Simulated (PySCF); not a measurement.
C₄H₉NSe, SMILES C=C(CN)[Se]C, geometry in Å:

```xyz
15

C     -0.3307    -1.0127    -1.3883
C     -0.4787    -0.4298    -0.1927
C     -1.8320    -0.1731     0.4364
N     -2.2180     1.2167     0.5667
Se     0.9541     0.2121     0.8869
C      2.4455    -0.1269    -0.2946
H     -1.2196    -1.3454    -1.9337
H      0.6361    -1.1870    -1.8641
H     -2.5870    -0.7013    -0.1694
H     -1.8627    -0.6381     1.4372
H     -1.5881     1.7061     1.1999
H     -2.1278     1.6841    -0.3340
H      2.3306     0.4335    -1.2324
H      2.5392    -1.2018    -0.5009
H      3.3449     0.2205     0.2309
```

Vertical TDDFT excitations, CAM-B3LYP/def2-SVPD (IEF-PCM tetrahydrofuran), PySCF, at a PBE0-D3(BJ)/def2-SVP geometry (no frequency check).

**Where does it absorb, and how strongly?**

The lowest singlet lies at 4.90 eV (253 nm, f = 0.000); the brightest of the first 6 is S2 at 5.47 eV (227 nm), f = 0.235, mainly HOMO → LUMO+1 (81 %). No singlet lies below 3.1 eV (beyond 400 nm), so at this level no vertical transition falls in the visible.


```csv
state,E (eV),λ (nm),f,main character
S1,4.90,253,0.000,HOMO → LUMO (72 %)
S2,5.47,227,0.235,HOMO → LUMO+1 (81 %)
S3,5.68,218,0.050,HOMO → LUMO+2 (82 %)
S4,6.02,206,0.003,HOMO → LUMO+3 (66 %)
S5,6.43,193,0.083,HOMO−1 → LUMO+1 (55 %)
S6,6.68,186,0.013,HOMO → LUMO+4 (52 %)
```

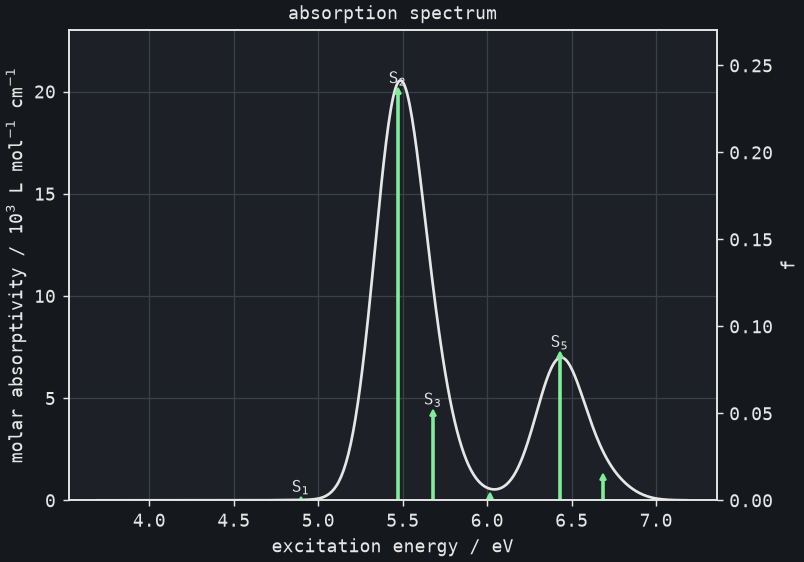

The lowest 6 singlet states are shown; each is broadened by a Gaussian of 1/e half-width 0.20 eV. Sticks give oscillator strengths (right axis).

Known limits of this run: spin-orbit coupling is left out, and with Se it can shift these levels and split any degenerate set; one conformer of a flexible molecule; core orbitals are frozen in the response.

The TDDFT CAM-B3LYP/def2-SVPD run behind this (15 atoms in its input) needed 63 s (wall time) on one thread of AMD EPYC, with a peak memory of 1 GiB. The host was shared with other jobs, which can slow a run.
